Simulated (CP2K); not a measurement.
# The C K edge of isobutene in the gas phase

Isobutene (C₄H₈) as a free molecule: its C 1s excitations, computed by linear-response time-dependent DFT in CP2K (PBE with 45 % exact exchange, aug-cc-pVDZ basis) at a relaxed geometry; the core level is corrected by the GW2X method. Each line is drawn as a Gaussian of 0.6 eV full width. Dashed lines mark the ionisation thresholds.

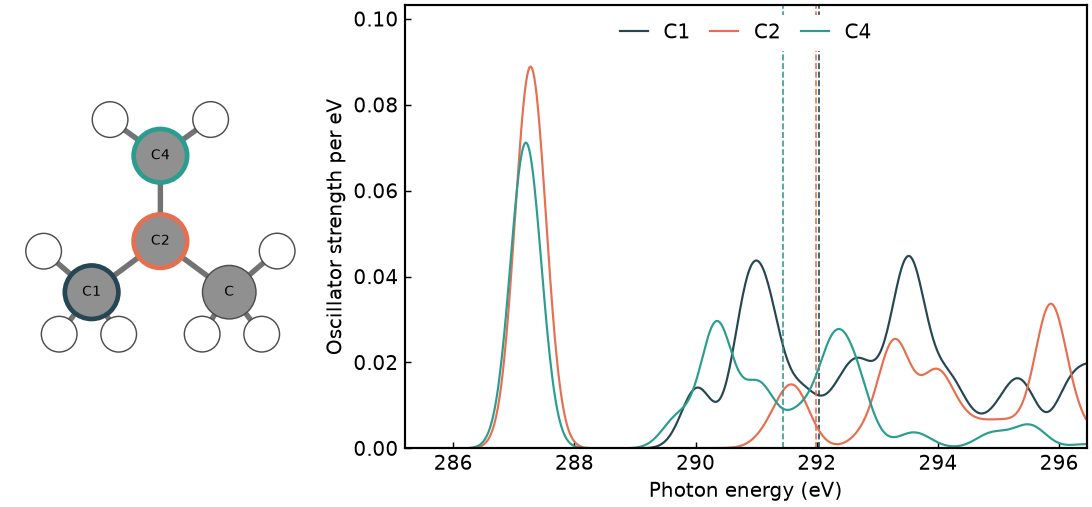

The first maxima lie at 287.2 eV for C4 (bonded to C and two H), 287.3 eV for C2 (bonded to three C) and 290.0 eV, a weak one, for C1 (bonded to C and three H). The levels of C2 and C1 are the deepest, with ionisation energies near 292.0 eV, against 291.4 eV for C4. C1 stands for two atoms with the same bonds; the curves are for one atom. C 1s lines computed in this way lie anywhere from about right to 2.5 eV too high, depending on the molecule; vibrations are left out. Lines above the threshold stand for a continuum and depend on the basis set.

Measured cost: 27 s on 2 threads of Arm Neoverse V1, shared host (CP2K, core-level spectrum, PBEh(45%), all-electron, C4H8, 12 atoms, basis aug-cc-pVDZ).
